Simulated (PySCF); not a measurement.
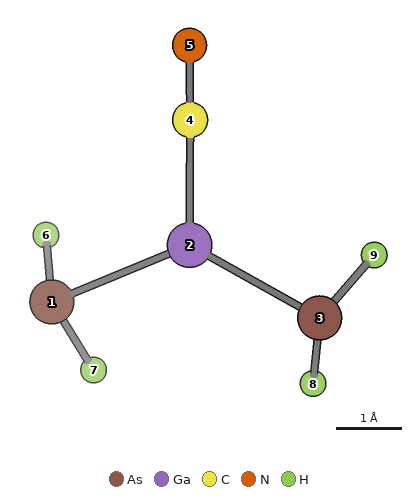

**Figure 1.** The structure as given in the input (ball-and-stick view, seen at a tilt; atoms are numbered from 1 in the order of the input). Sticks mark near contacts. Bond lengths as drawn: As–Ga 2.40 Å, As–H 1.52 Å, C–Ga 1.96 Å and C–N 1.16 Å.

**NMR shielding calculation of CH4As2GaN**

The run: NMR shielding calculation of CH4As2GaN. Method and program: GIAO WP04/pcSseg-0 NMR shielding, non-relativistic, IEF-PCM dimethylsulfoxide (PySCF 2.14.0).

The geometry comes from this level: PBE0-D3(BJ)/def2-SVP. Figures and captions count atoms from 1; the log counts them from 0 in places.

**Input file**
```
{"job": {"kind": "nmr", "xc": "WP04", "basis": "pcSseg-0", "pop": false, "solvent": "dimethylsulfoxide", "grid": 1}, "charge": 0, "multiplicity": 1}
As     1.372924    -1.499676     1.251331
Ga     0.194890     0.295081     0.169538
As     0.360178     1.151432    -2.070585
C     -0.880064     1.391790     1.384795
N     -1.527893     2.019583     2.117461
H      0.087311    -1.973081     1.918180
H      1.207035    -2.425046     0.052180
H      0.387141    -0.247361    -2.673917
H     -1.157219     1.264376    -2.157601
```

The first line tells a small driver script what to run in PySCF; the rest is the geometry in Å.

Hardware: 1 CPU thread, shared host.

Run as:
```bash
OMP_NUM_THREADS=1 python <driver script> task.json out
```

**Output**
```
final grid: 42272 points
cycle   1  E = -6520.4583994851  dE = -3.133e+00  |g| = 4.815e-01  |ddm| = 3.336e+00
cycle   2  E = -6520.2928433009  dE =  1.656e-01  |g| = 9.623e-01  |ddm| = 1.876e+00
cycle   3  E = -6520.5112908298  dE = -2.184e-01  |g| = 2.111e-01  |ddm| = 1.082e+00
cycle   4  E = -6520.5224333709  dE = -1.114e-02  |g| = 2.033e-02  |ddm| = 2.657e-01
cycle   5  E = -6520.5225339519  dE = -1.006e-04  |g| = 5.390e-03  |ddm| = 5.177e-02
cycle   6  E = -6520.5225417146  dE = -7.763e-06  |g| = 1.306e-03  |ddm| = 1.218e-02
cycle   7  E = -6520.5225422751  dE = -5.606e-07  |g| = 2.069e-04  |ddm| = 2.936e-03
cycle   8  E = -6520.5225422857  dE = -1.061e-08  |g| = 3.790e-05  |ddm| = 4.420e-04
cycle   9  E = -6520.5225422862  dE = -4.993e-10  |g| = 5.144e-06  |ddm| = 8.449e-05
converged SCF energy = -6520.5225422862

GIAO shielding tensors (ppm)
atom      isotropic    diamagn.    paramagn.     s11        s22        s33       span
  0 As    1776.556    2876.916   -1100.360   1673.434   1762.419   1893.816    220.382
  1 Ga    1277.371    2631.142   -1353.772    655.222   1579.939   1596.951    941.729
  2 As    1780.302    2876.889   -1096.588   1678.195   1766.674   1896.036    217.841
  3 C       36.846     277.291    -240.445    -94.866    -84.889    290.293    385.159
  4 N      -91.016     329.227    -420.242   -271.849   -265.006    263.807    535.656
  5 H       30.543      29.805       0.738     23.628     26.124     41.876     18.247
  6 H       30.705      29.900       0.805     23.563     26.954     41.599     18.035
  7 H       30.725      29.887       0.839     23.580     26.978     41.618     18.038
  8 H       30.560      29.741       0.819     23.643     26.132     41.906     18.263
```

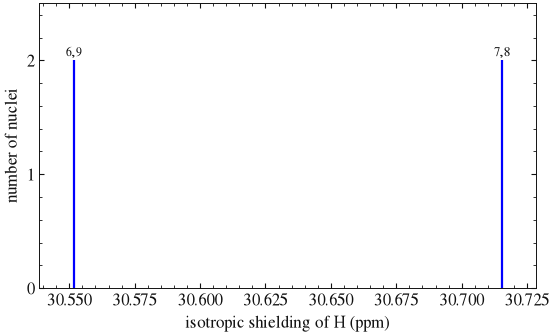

**Figure 2.** Isotropic shieldings of the hydrogen nuclei in this fixed geometry, labelled by atom number; shielding grows to the right, so chemical shift grows to the left. The least shielded is H6 (30.5 ppm), the most shielded H8 (30.7 ppm).

**Key numbers**

- outcome: converged
- total energy: −6520.522542 hartree
- HOMO: −8.19 eV
- LUMO: −3.74 eV
- dipole moment: 5.38 D
- isotropic shielding, As: 1776.6 to 1780.3 ppm
- isotropic shielding, Ga: 1277.4 ppm
- isotropic shielding, C: 36.8 ppm
- isotropic shielding, N: −91.0 ppm
- isotropic shielding, H: 30.5 to 30.7 ppm
- wall time: 23 s
- peak memory: 0.72 GiB

Spin–orbit coupling is left out, which matters for the heavy atoms.

Hardware used: one thread of Intel Xeon at 2.5 GHz. The machine was shared with other jobs.
